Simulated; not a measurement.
## Electronic structure of FH3O3Sn (SMILES [OH][Sn]([OH])([OH])[F]) in real space

The calculation's input:

```
crystal:
  periodic: [false, false, false]
  atoms:
    - {symbol: O, position_ang: [-1.241679, 1.129380, 0.797676]}
    - {symbol: Sn, position_ang: [0.114602, 0.109303, -0.130421]}
    - {symbol: O, position_ang: [1.855275, 0.194666, 0.694407]}
    - {symbol: O, position_ang: [-0.351293, -1.763092, -0.277135]}
    - {symbol: F, position_ang: [0.214458, 0.925468, -1.852407]}
    - {symbol: H, position_ang: [-1.463061, 1.940426, 0.330113]}
    - {symbol: H, position_ang: [2.255457, -0.675449, 0.784266]}
    - {symbol: H, position_ang: [-1.291659, -1.917701, -0.402300]}
basis:
  gaussian: {orbitals: def2-TZVPP}
hamiltonian: {xc: pbe0, dispersion: d4}
output: {orbitals: {seedname: orbitals}}
```

Launched as:

```sh
dft run in.yaml --threads 4 --pin off --events-out ev --progress --plain --max-ram 10444MiB
```

Geometry: PBE0-D4/def2-TZVP; core potentials replace the inner electrons of Sn.

Level of theory: RKS PBE0-D4/def2-TZVPP.

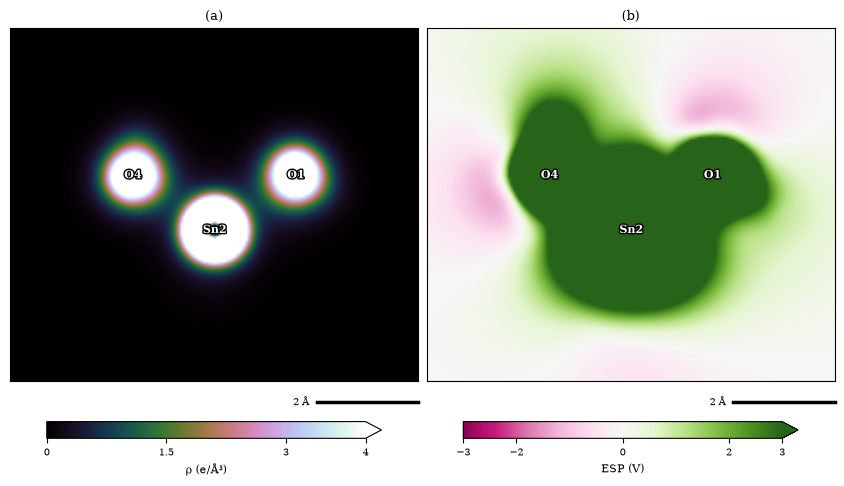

Figure 1. (a) electron density; (b) molecular electrostatic potential on the plane of atoms O1, Sn2 and O4.

> Read the bonding off the picture.

The section cuts through O and Sn sites.
Sn–O (1.93 Å): the density is about 0.9 e/Å³ at the midpoint.
In this plane, outside the dense part of the molecule, the potential is most negative (−1.3 V) near O4.

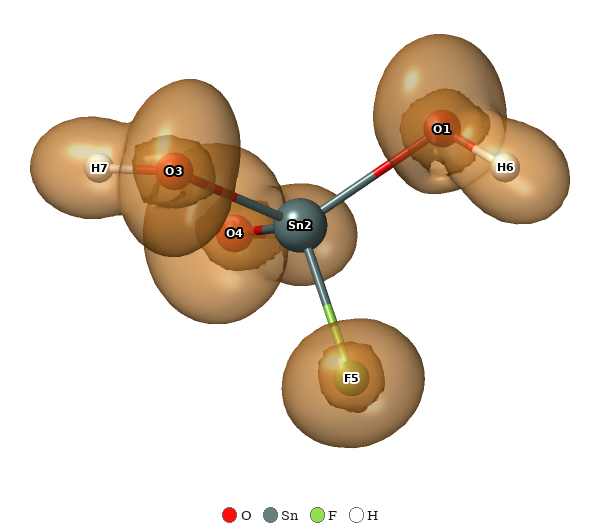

Figure 2. Isosurface of the ELF at 0.75 (orange), seen from one side. Only the valence region is drawn (cores and ρ < 0.01 e/Å³ removed).

> Identify the bonds, lone pairs and shells in this picture.

The ELF exceeds this value in one region wrapped around F (its valence shell) and three joined regions spread over several atoms (H, O), in which their bonds and any lone pairs are merged.


Sn–F (1.91 Å): the ELF peaks at about 0.80 in the valence shell of F, 0.5 Å from its nucleus, and drops to about 0.15 between the two atoms. Sn–O (1.93 Å): the ELF peaks at about 0.85 in the valence shell of O, 0.6 Å from its nucleus, and drops to about 0.15 between the two atoms.

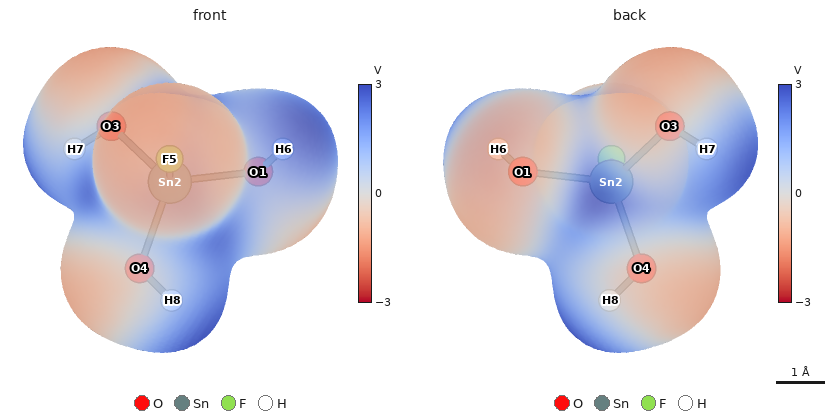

Figure 3. The electrostatic potential painted on the density surface at 0.002 e/bohr³, seen from the front and from behind; the colour scale runs from red (negative) to blue (positive).

> Which sites attract a positive test charge, and which a negative one?

A positive charge is drawn to the negative regions and a negative charge to the positive ones. The most negative region (about −1.2 V, or −28 kcal/mol for a unit charge) lies over O3 and F5, the most positive (about +2.7 V, or +62 kcal/mol for a unit charge) over H6, H7 and H8.

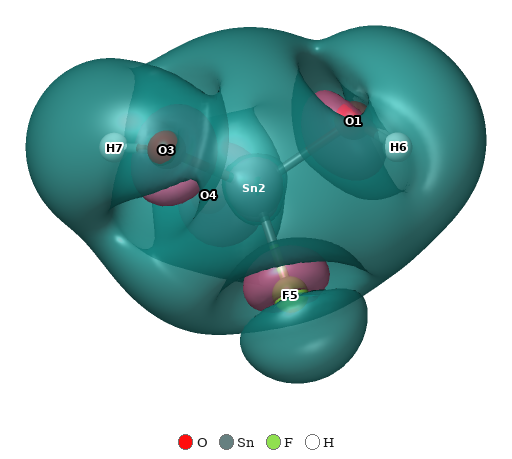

Figure 4. The LUMO at ±0.04 Å⁻³ᐟ² (teal and pink are the two phases), seen from one side.

> What is the character of this orbital?

Its weight (Hirshfeld) is mainly on Sn2 (about 45 %), O3 (about 10 %), O1 (about 10 %), O4 (about 10 %) and F5 (about 10 %). Its energy is −2.03 eV.

Run time: a run of the PBE0-D4/def2-TZVPP single point behind this (8 atoms in its input) took 3.8 s of wall time on 4 threads of Arm Neoverse N1. The host was shared with other jobs. The program was a development build.
